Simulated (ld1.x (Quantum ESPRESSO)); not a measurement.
## Pseudopotential generation for Bi

- system: bismuth (Bi, Z = 83), core [Xe] 4f14 5d10, reference valence 6s2 6p0 (an ion of charge +3), valence charge 5.
- method: PAW potential, PBEsol, scalar-relativistic, made with ld1.x (Quantum ESPRESSO) 7.5

Input file:
```
 &input
   title='Bi', zed=83., rel=1, dft='PBESOL', iswitch=3,
   config='[Xe] 4f14 5d10 6s2 6p0 6d-2',
   nld=3, rlderiv=2.00, eminld=-5.0, emaxld=5.0, deld=0.02
 /
 &inputp
   pseudotype=3, lpaw=.true., tm=.true., lloc=-2, rcloc=1.25,
   nlcc=.true., new_core_ps=.true., rcore=1.65,
   which_augfun='PSQ', rmatch_augfun_nc=.true.,
   file_pseudopw='Bi.UPF', file_wfcaegen='ae.wfc', file_wfcncgen='nc.wfc', file_beta='beta', file_chi='chi', file_wfcusgen='us.wfc'
 /
5
6S  1  0   2.00   0.00  1.35  1.60  0.0
6S  1  0   0.00  -2.45  1.35  1.60  0.0
6P  2  1   0.00   0.00  1.75  1.85  0.0
6P  2  1   0.00  -0.40  1.75  1.85  0.0
6D  3  2  -2.00  -0.10  1.30  1.80  0.0
 &test
   configts(1)='6s2 6p0'
 /
```

Hardware: 1 CPU thread, shared host.

Launched with:
```bash
ld1.x < Bi.in > Bi.out
```

The program's output:
```
     Program LD1 v.7.5

     !!!!!!!!!!!!!!!!!!! WARNING !!!!!!!!!!!!!!!!!!!!!!!
     Message from routine ld1_readin:
     US requires at least two energies per channel 6D
     !!!!!!!!!!!!!!!!!!!!!!!!!!!!!!!!!!!!!!!!!!!!!!!!!!!
     --------------------------- All-electron run ----------------------------

     Bi
     scalar relativistic calculation

     atomic number is 83.00
     dft =PBESOL   lsd =0 sic =0 latt =0  beta=0.20 tr2=1.0E-14
     Exchange-correlation= PBESOL
                           (   1   4  10   8   0   0   0)
     mesh =1283 r(mesh) = 100.09897 a.u. xmin = -7.00 dx = 0.01250
     1 Ry =  13.60569312 eV, c = 137.03599908

     n l     nl                  e(Ry)          e(Ha)          e(eV)
     1 0     1S 1( 2.00)     -6665.3205     -3332.6602    -90686.3047
     2 0     2S 1( 2.00)     -1199.2880      -599.6440    -16317.1450
     2 1     2P 1( 6.00)     -1026.0707      -513.0353    -13960.4026
     3 0     3S 1( 2.00)      -291.0515      -145.5258     -3959.9578
     3 1     3P 1( 6.00)      -241.5812      -120.7906     -3286.8803
     4 0     4S 1( 2.00)       -68.3717       -34.1858      -930.2440
     4 1     4P 1( 6.00)       -52.1659       -26.0829      -709.7530
     3 2     3D 1(10.00)      -191.9430       -95.9715     -2611.5178
     5 0     5S 1( 2.00)       -13.6599        -6.8300      -185.8528
     5 1     5P 1( 6.00)        -9.1025        -4.5512      -123.8455
     4 2     4D 1(10.00)       -33.6645       -16.8322      -458.0282
     4 3     4F 1(14.00)       -13.2873        -6.6437      -180.7833
     5 2     5D 1(10.00)        -4.0309        -2.0154       -54.8427
     6 0     6S 1( 2.00)        -2.9463        -1.4731       -40.0858
     6 1     6P 1( 0.00)        -2.0280        -1.0140       -27.5925

     final scf error:  1.2E-15 reached in  21 iterations

     Etot =  -43046.717493 Ry,  -21523.358746 Ha, -585680.428158 eV

     Ekin =   48843.732076 Ry,   24421.866038 Ha,  664552.829604 eV
     Encl = -107470.187565 Ry,  -53735.093782 Ha,-1462206.391873 eV
     Eh   =   16355.925109 Ry,    8177.962555 Ha,  222533.697778 eV
     Exc  =    -776.187113 Ry,    -388.093557 Ha,  -10560.563667 eV

     normalization and overlap integrals

     s(1S/1S) =  1.000000  <r> =   0.0158  <r2> =    0.0003  r(max) =   0.0096
     s(2S/2S) =  1.000000  <r> =   0.0665  <r2> =    0.0052  r(max) =   0.0561
     s(2P/2P) =  1.000000  <r> =   0.0606  <r2> =    0.0045  r(max) =   0.0471
     s(3S/3S) =  1.000000  <r> =   0.1716  <r2> =    0.0337  r(max) =   0.1582
     s(3P/3P) =  1.000000  <r> =   0.1738  <r2> =    0.0350  r(max) =   0.1582
     s(4S/4S) =  1.000000  <r> =   0.3771  <r2> =    0.1604  r(max) =   0.3565
     s(4P/4P) =  1.000000  <r> =   0.4027  <r2> =    0.1842  r(max) =   0.3748
     s(3D/3D) =  1.000000  <r> =   0.1575  <r2> =    0.0290  r(max) =   0.1295
     s(5S/5S) =  1.000000  <r> =   0.8304  <r2> =    0.7722  r(max) =   0.7739
     s(5P/5P) =  1.000000  <r> =   0.9473  <r2> =    1.0110  r(max) =   0.8553
     s(4D/4D) =  1.000000  <r> =   0.4226  <r2> =    0.2060  r(max) =   0.3795
     s(4F/4F) =  1.000000  <r> =   0.4410  <r2> =    0.2321  r(max) =   0.3434
     s(5D/5D) =  1.000000  <r> =   1.2187  <r2> =    1.7092  r(max) =   1.0316
     s(6S/6S) =  1.000000  <r> =   2.0076  <r2> =    4.5007  r(max) =   1.8106
     s(6P/6P) =  1.000000  <r> =   2.4686  <r2> =    6.8188  r(max) =   2.2115

     ------------------------ End of All-electron run ------------------------

     --------------------- Generating PAW atomic setup --------------------

      Generating local potential from pseudized AE potential:
      Matching radius rcloc =   1.2500
      Enforcing V''(0)=0 (lloc=-2)

      Local pseudo, rcloc= 1.260 Estimated cut-off energy=    20.10 Ry

      Computing core charge for nlcc:

       r > 1.66 : true rho core
      Core charge pseudized with two Bessel functions
      Integrated core pseudo-charge :  19.20
      Wfc-us  6S rcutus= 1.618  Estimated cut-off energy=    15.81 Ry
      Wfc-us  6S rcutus= 1.618  Estimated cut-off energy=    16.33 Ry
      Wfc-us  6P rcutus= 1.833  Estimated cut-off energy=    20.82 Ry
      Wfc-us  6P rcutus= 1.833  Estimated cut-off energy=    22.66 Ry
      Wfc-us  6D rcutus= 1.788  Estimated cut-off energy=    66.65 Ry

     Required augmentation: PSQ   radius:    1.850000

     Q pseudized with Bessel functions
     Expected ecutrho=     243.0281 due to l1=  2   l2=  2

 %%%%%%%%%%%%%%%%%%%%%%%%%%%%%%%%%%%%%%%%%%%%%%%%%%%%%%%%%%%%%%%%%%%%%%%%%%%%%%
     Error in routine new_paw_hamiltonian (1):
     negative rho
 %%%%%%%%%%%%%%%%%%%%%%%%%%%%%%%%%%%%%%%%%%%%%%%%%%%%%%%%%%%%%%%%%%%%%%%%%%%%%%

     stopping ...
```

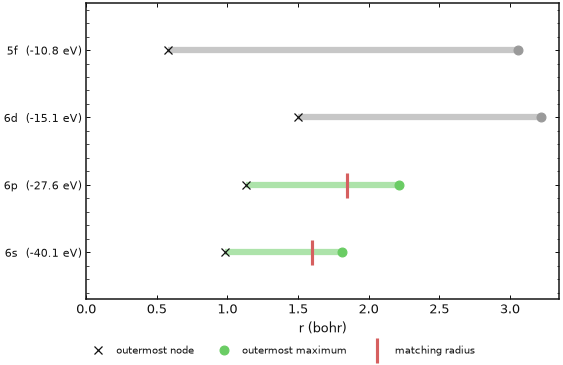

**Figure 1.** Outer shells of the all-electron reference atom: each bar runs from the outermost node (or the nucleus) to the outermost maximum of u(r); the tick is the radius chosen for the pseudo-wave. Shells without a tick have no pseudo-wave of their own. Levels, nodes and maxima are from ld1.x, scalar-relativistic.

- Radii against the shells: 6s: 1.60 bohr, between node and maximum; 6p: 1.85 bohr, between node and maximum.

What the run reported:

```
quantity                value
 outcome  ended with an error
```

What went wrong:

The generator stopped with the message “new_paw_hamiltonian: negative rho”. In words: the spherical valence density built from the smooth waves and the augmentation charge turned negative at some radius.

Run time: the calculation behind this lasted 0.14 s of wall time on one thread (processor not recorded).
